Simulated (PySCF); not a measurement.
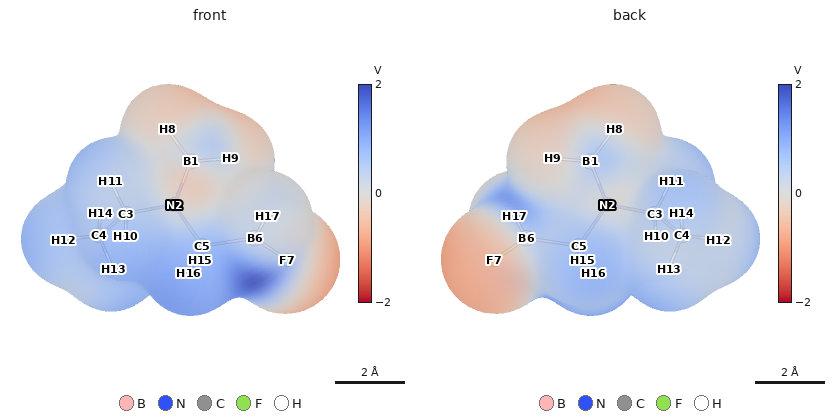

Figure. C3H10B2FN (SMILES BN(CC)CBF). The molecular electrostatic potential painted on the density surface at 0.002 e/bohr³, seen from the front and from behind; the colour scale runs from red (negative) to blue (positive).

Geometry: GFN2-xTB.

Level of theory: CAM-B3LYP/def2-SVPD, SCF density, gas phase in PySCF 2.14.0.

```xyz
17

B    -0.3788    1.4406    1.0217
N    -0.0998    0.4550    0.0997
C     1.1053    0.4215   -0.7052
C     2.1159   -0.6141   -0.2089
C    -0.9639   -0.7079   -0.0618
B    -2.5081   -0.3773    0.1038
F    -3.2875   -1.2710    0.6730
H     0.3493    2.3503    1.1392
H    -1.3515    1.3335    1.6707
H     0.8433    0.2025   -1.7487
H     1.5630    1.4115   -0.6709
H     3.0217   -0.5639   -0.8082
H     1.7126   -1.6214   -0.2801
H     2.3712   -0.4138    0.8291
H    -0.6512   -1.5032    0.6274
H    -0.8222   -1.1159   -1.0730
H    -3.0263    0.5856   -0.3188
```

> Which sites attract a positive test charge, and which a negative one?

A positive charge is drawn to the negative regions and a negative charge to the positive ones. The most negative region (about −0.8 V, or −18 kcal/mol for a unit charge) lies over F7, the most positive (about +1.7 V, or +39 kcal/mol for a unit charge) over B6.

> What dipole moment does the calculation give?

Its dipole moment is 2.41 D.

Run time: the TDDFT CAM-B3LYP/def2-SVPD run behind this (17 atoms in its input) needed 88 s of wall time on one thread of Arm Neoverse N1, with a peak memory of 1 GiB. The host was shared with other jobs.
